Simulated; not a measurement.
# CdC2 (built on the sites of a database entry of MgC2), mode at Γ of 58.8i cm⁻¹, pattern of space group no. 7: energy from the parent against largest atomic shift, fitted and tested on a withheld row

System: CdC2 (built on the sites of a database entry of MgC2), mode at Γ of 58.8i cm⁻¹, pattern of space group no. 7, 2 Cd and 4 C in the cell. Cell as run: a = 5.920, b = 3.964, c = 3.964 Å, angles 90.0, 90.0, 90.0°, 6 atoms. From the study “CdC2 in Pmn2_1, a phase reached by a soft mode: following an unstable mode”.

Method: DFT PBE, scalar-relativistic, plane waves, norm-conserving pseudopotentials. Settings shared by all rows: cutoff 1115.67 eV. Each path keeps the symmetry of its pattern, so a lower phase may lie along a pattern not tried. The starting cell was built on a prototype and not taken from a measurement, so the phase need not exist.

Results; the value marked ? is withheld:

| largest atomic shift (Å) | energy from the parent (meV/atom) |
| --- | --- |
| 0 | 0.000 |
| 0.04 | -0.089 |
| 0.08 | -0.347 |
| 0.14 | -0.987 |
| 0.22 | -1.990 |
| 0.32 | ? |
| 0.45 | 4.773 |

Q: Choose a law, fit it, and give the withheld energy from the parent (largest atomic shift = 0.32 Å).

**Law.** Measured from the parent, where it is zero, the energy is expanded in even powers of the amplitude, as for a mode whose two signs are alike. In symbols, E = c2 u² + c4 u⁴ + c6 u⁶, with energy from the parent in meV/atom.

**Fit.** Least squares on 5 rows gives c2 = -56.1142, c4 = 283.607 and c6 = 542.701.

| largest atomic shift (Å) | computed | fit | computed − fit |
| --- | --- | --- | --- |
| 0.04 | -0.089 | -0.0891 | 0.0001 |
| 0.08 | -0.347 | -0.3474 | 0.0004 |
| 0.14 | -0.987 | -0.9868 | -0.0002 |
| 0.22 | -1.990 | -1.9900 | 0.0000 |
| 0.45 | 4.773 | 4.7730 | 0.0000 |

The quadratic term is negative, so the parent is unstable along this mode; the fit's minimum lies at u = 0.284 Å, 2.4 meV/atom down.

**Prediction.** At largest atomic shift = 0.32 Å the law predicts -2.1895 meV/atom. The computed value is -2.181 meV/atom, 0.0085 above the prediction (0.4 % of it). The row lies between fitted rows, so this is an interpolation. The miss is 45 times the rms residual of the fit, 0.0002.

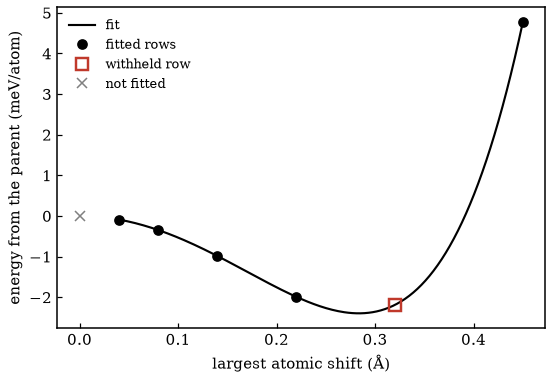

The rows, the fitted law and the withheld row.

Measured cost of this study's runs, whether or not they are used above (PBE, CdC2, 6 atoms, cutoff 1115.7 eV), all on 8 threads of Intel Xeon 6975P-C (Granite Rapids), shared host:

| run | k-mesh | q-mesh | runs | wall time |
| --- | --- | --- | --- | --- |
| SCF | 4×4×4 | – | 1 | 0.75 s |
| cell relaxation | 6×6×4 | – | 3 | 6.3 to 11 s each |
| cell relaxation | 8×8×4 | – | 5 | 4.8 to 57 s each |
| DFPT phonons | 8×8×4 | – | 1 | 83 s |
| DFPT phonons | 8×8×4 | 2×2×2 | 1 | 3.1 min |
| SCF | 8×8×4 | – | 28 | 1.9 to 6.6 s each |
| cell relaxation | 4×6×6 | – | 3 | 6.2 to 17 s each |
| DFPT phonons | 4×6×6 | – | 3 | 84 s to 1.9 min each |
| DFPT phonons | 6×6×4 | – | 1 | 55 s |
| SCF | 4×6×6 | – | 7 | 3 to 3.7 s each |

[Hosts, paths, dates, database ids (printed as entryN), source tags and the programs' standing remarks are cut or masked in the printed files.]
